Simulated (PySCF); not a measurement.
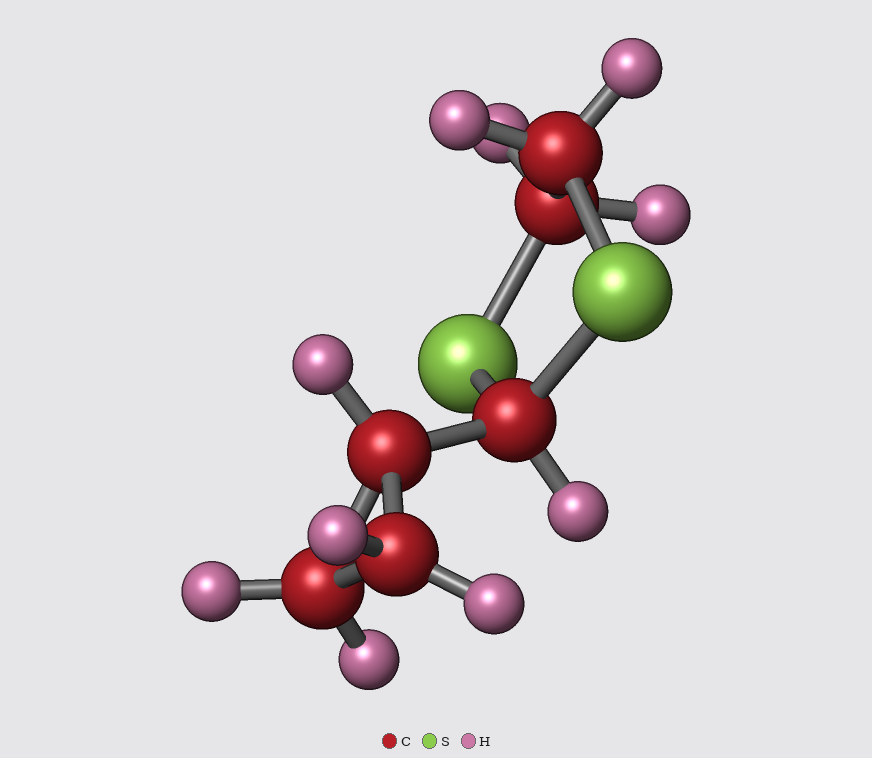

Figure drawn from computed geometries.

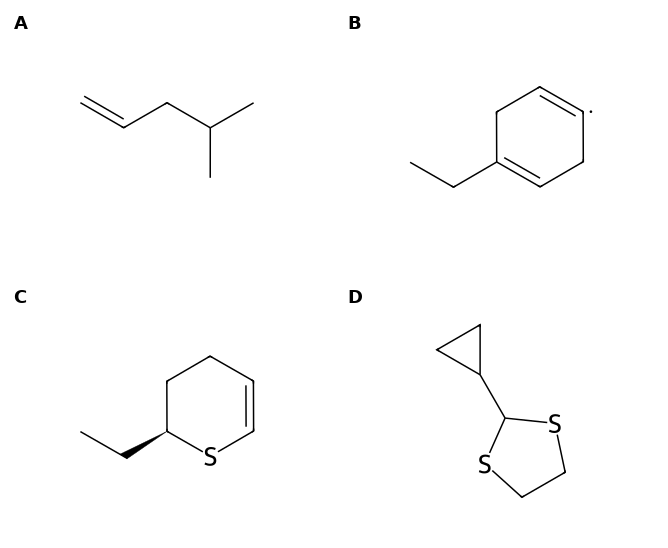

> Which structural formula matches the 3D model?

D, `C1CSC(C2CC2)S1`.

Timing: 4 timed runs behind this (inputs of 18 to 20 atoms) took 1.8 to 5.9 min of wall time each, on one thread (processor not recorded).
